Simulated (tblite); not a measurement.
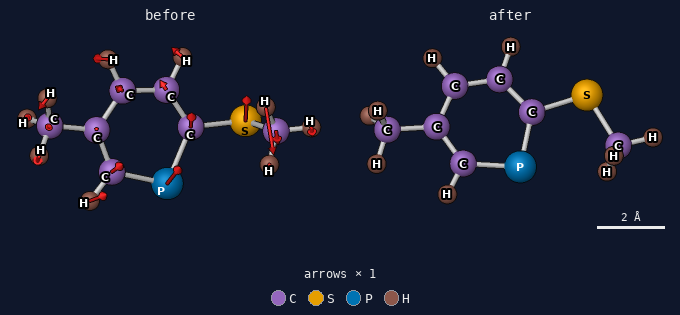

The structure of C7H9PS before (left) and after (right) a relaxation, at one scale. The red arrows give the displacements, at their true length.

The picture is a ball-and-stick view, seen face on.

Computed with GFN2-xTB geometry optimisation, gas phase in tblite. 

Q: Describe what moved and what it gained.

A: After 133 geometry steps the energy has fallen by 12.3 kcal/mol. The atom that moves furthest after the best rigid fit is an H atom (1.48 Å). By element the largest moves are H 1.48 Å, P 1.33 Å, S 1.21 Å, C 0.78 Å. Among the contacts that change: C–P 1.835 → 1.732 Å, C–P 1.843 → 1.749 Å, C–C 1.412 → 1.377 Å, C–C 1.418 → 1.395 Å. Bond angles that change, for instance: S–C–C 120.8° → 115.4°, S–C–P 116.6° → 120.6°, C–S–C 98.5° → 102.3°. Groups turn about C–S by about 85°, C–C by about 40°. The run took 1.8 s on 1 thread of Arm Neoverse N1, on a shared host.
